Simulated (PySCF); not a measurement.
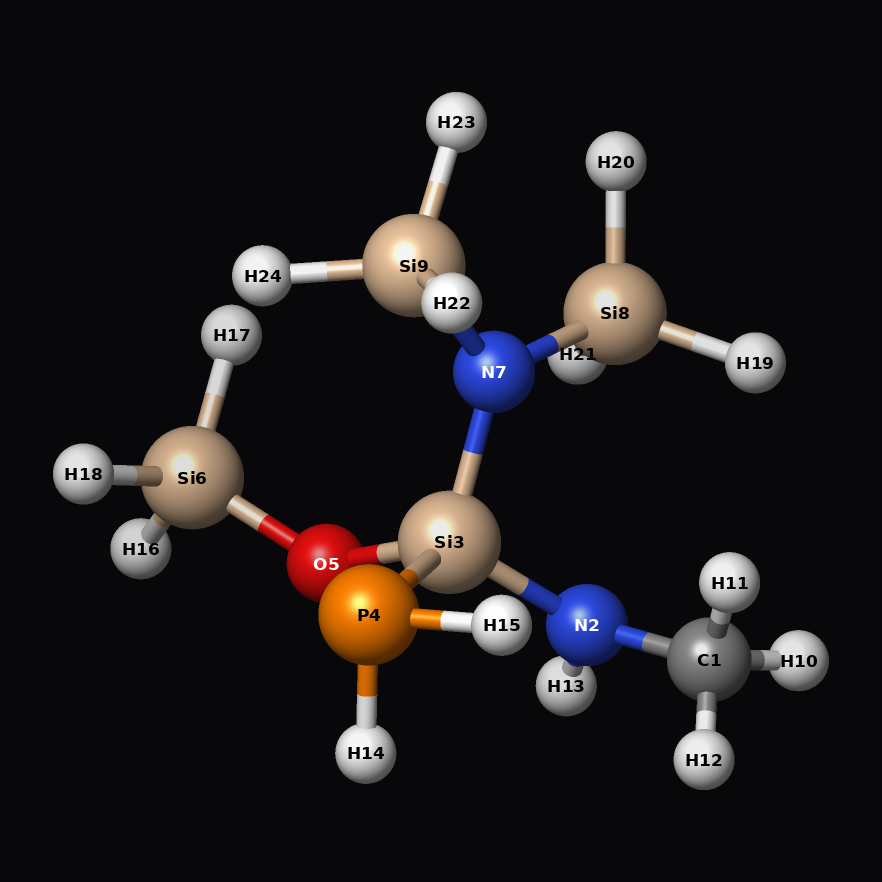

The computed structure is the end point of a PBE0-D3(BJ)/def2-SVP optimisation. No frequency run is at hand to confirm it as a minimum. Electric field gradients from the ground-state density, PBE0/pcSseg-1 (PySCF 2.14.0), non-relativistic apart from any core potentials.

Give the largest field-gradient component, the quadrupole coupling constant and the asymmetry for 14N at N2 (Q = 20.44 mb), 17O at O5 (Q = −25.6 mb), 14N at N7 (Q = 20.44 mb), 2H at H10 (Q = 2.86 mb), 2H at H11 (Q = 2.86 mb), 2H at H12 (Q = 2.86 mb), 2H at H13 (Q = 2.86 mb).

```json
{"atom": "N2", "V_zz (a.u.)": "−1.002", "e²qQ/h (MHz)": "−4.81", "η": "0.39"}
{"atom": "O5", "V_zz (a.u.)": "1.070", "e²qQ/h (MHz)": "−6.44", "η": "0.29"}
{"atom": "N7", "V_zz (a.u.)": "−0.540", "e²qQ/h (MHz)": "−2.59", "η": "0.25"}
{"atom": "H10", "V_zz (a.u.)": "0.285", "e²qQ/h (MHz)": "0.191", "η": "0.06"}
{"atom": "H11", "V_zz (a.u.)": "0.284", "e²qQ/h (MHz)": "0.191", "η": "0.08"}
{"atom": "H12", "V_zz (a.u.)": "0.278", "e²qQ/h (MHz)": "0.187", "η": "0.05"}
{"atom": "H13", "V_zz (a.u.)": "0.403", "e²qQ/h (MHz)": "0.271", "η": "0.18"}
```

Time and hardware: the PBE0/pcSseg-1 NMR shielding run behind this (24 atoms in its input) took 2.1 min of wall time on one thread of Intel Xeon Platinum 8488C, with a peak memory of 1.4 GiB. The host was shared with other jobs.
